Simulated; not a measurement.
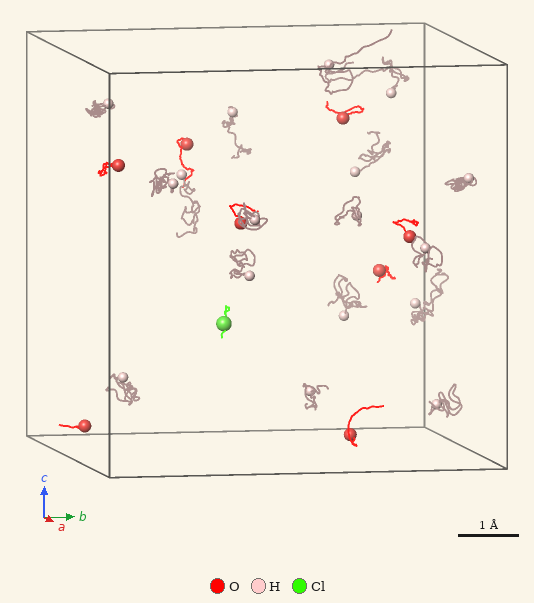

Molecular dynamics of a periodic cell with 8 H2O + 1 HCl at 0.937 g/cm³, 200 fs long. It starts from the last geometry of an earlier run, with fresh velocities. Lines trace each atom's path, in the colour of its element; spheres stand at the starting positions. Seen slightly off an axis in the simulation cell.

Computed with an electronic-structure code, DFT PBE, scalar-relativistic, plane waves, PAW. Settings: plane-wave cutoff 420 eV; k-point mesh 1 × 1 × 1; Fermi-Dirac smearing 0.05 eV; low-accuracy preset; constant energy (NVE); velocities drawn for 300 K; time step 0.5 fs.

Input file:
```yaml
accuracy: low
crystal:
  lattice:
    - [6.840616, 0.0, 0.0]
    - [0.0, 6.840616, 0.0]
    - [0.0, 0.0, 6.840616]
  atoms:
    - { symbol: O, position: [0.20495359, 0.84372652, 0.41256645] }
    - { symbol: H, position: [0.16611259, 0.94212671, 0.32501173] }
    - { symbol: H, position: [0.24040182, 0.74751366, 0.30610042] }
    - { symbol: O, position: [-0.16106261, 0.36371278, 0.60518212] }
    - { symbol: H, position: [-0.02040189, 0.36981674, 0.62796267] }
    - { symbol: H, position: [-0.20017657, 0.39384681, 0.4702432] }
    - { symbol: O, position: [0.79815921, 0.7968281, 0.55851417] }
    - { symbol: H, position: [0.78108084, 0.66736708, 0.61177264] }
    - { symbol: H, position: [0.94546236, 0.80557369, 0.54525344] }
    - { symbol: O, position: [0.5427719, 0.03306139, 0.07990176] }
    - { symbol: H, position: [0.60304786, -0.09501887, 0.12098109] }
    - { symbol: H, position: [0.62241477, 0.07544398, -0.1150223] }
    - { symbol: O, position: [0.19355937, 0.36261445, 0.73409705] }
    - { symbol: H, position: [0.23227197, 0.46905947, 0.81534185] }
    - { symbol: H, position: [0.32148504, 0.32264217, 0.67282165] }
    - { symbol: O, position: [0.68071071, 0.67167842, 0.05901416] }
    - { symbol: H, position: [0.63042821, 0.58170095, 0.16365435] }
    - { symbol: H, position: [0.57702164, 0.63994853, -0.03563848] }
    - { symbol: O, position: [0.66414995, 0.09248154, 0.73605723] }
    - { symbol: H, position: [0.76487324, 0.20889809, 0.69888349] }
    - { symbol: H, position: [0.72018792, -0.03837274, 0.69142456] }
    - { symbol: O, position: [0.34605824, 0.72308448, 0.80653241] }
    - { symbol: H, position: [0.33417895, 0.84675701, 0.86479771] }
    - { symbol: H, position: [0.32533981, 0.75766908, 0.67084131] }
    - { symbol: Cl, position: [0.49149029, 0.39355616, 0.32009807] }
    - { symbol: H, position: [0.5476357, 0.12817462, 0.19859657] }
basis:
  ecutwfc: 420.0
kpoints:
  mp_grid: { grid: [1, 1, 1] }
hamiltonian:
  xc: pbe
scf:
  occupations: { method: fermi_dirac, width: 0.05 }
  lower_state_search: "off"
md:
  timestep: 0.5
  n_steps: 400
  ensemble: nve
  temperature: 300.0
  initial_velocities: maxwell_boltzmann
  seed: 692551
```

Run as
```bash
dft run input.yaml --threads 1 --pin off --max-ram 3072MiB --backend cpu --events-out ev --progress --plain --runs-dir out
```

What do the traces tell about the motion?

Answer. Root-mean-square distances from the starting positions over the second half, with the common drift of all atoms taken out: H 0.68 Å, O 0.48 Å, Cl 0.17 Å. The heavy atoms stay within a fraction of a molecule's size of their starting places; so short a run doesn't tell a liquid from a solid. Over the second half the temperature averages 341 K (spread ±49 K). The potential energy still changes at the end, so equilibrium isn't shown. The potential energy in the second half lies on average 5.2 meV per atom below the first frame.

Limits of the set-up: the program's low-accuracy preset was used; the periodic images lie only 6.8 Å apart, so the values are limited by the cell's size.

Cost: 9.4 min on 1 thread of Arm Neoverse V1 (shared host), peak memory 0.36 GiB.
